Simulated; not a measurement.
# Counting the atoms in a cell of YN

YN, tetragonal, space group P4/nmm (No. 129), with a = 4.245 Å and c = 3.065 Å. The picture shows the structure after relaxing cell and atoms with LDA.

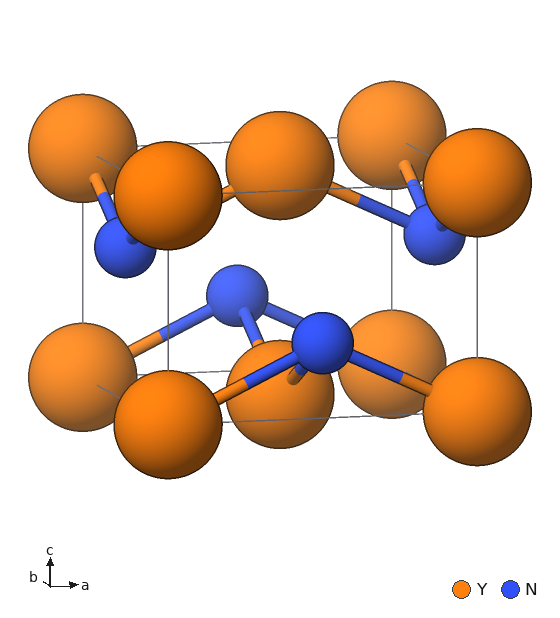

An atom on a face belongs half to this cell, one on an edge a quarter and one at a corner an eighth, since the neighbouring cells share it. That gives:

| element | place | drawn | share of each | atoms |
| --- | --- | --- | --- | --- |
| Y | at a corner | 8 | 1/8 | 1 |
| Y | on a face | 2 | 1/2 | 1 |
| N | on a face | 4 | 1/2 | 2 |

So the cell holds 2 Y and 2 N, which is two formula units of YN.

Its volume is 55.22 Å³ and the atoms in it weigh 205.83 u, so the density is 205.83 × 1.6605 / 55.22 = 6.19 g/cm³.

The structure was constructed for the calculation and doesn't come from an experiment.

Measured cost: 12 s on 4 threads of Intel Xeon Platinum 8259CL at 2.50GHz (Skylake/Cascade Lake), shared host (cell relaxation, LDA, YN, 4 atoms, k-mesh 10×10×12, cutoff 420 eV).
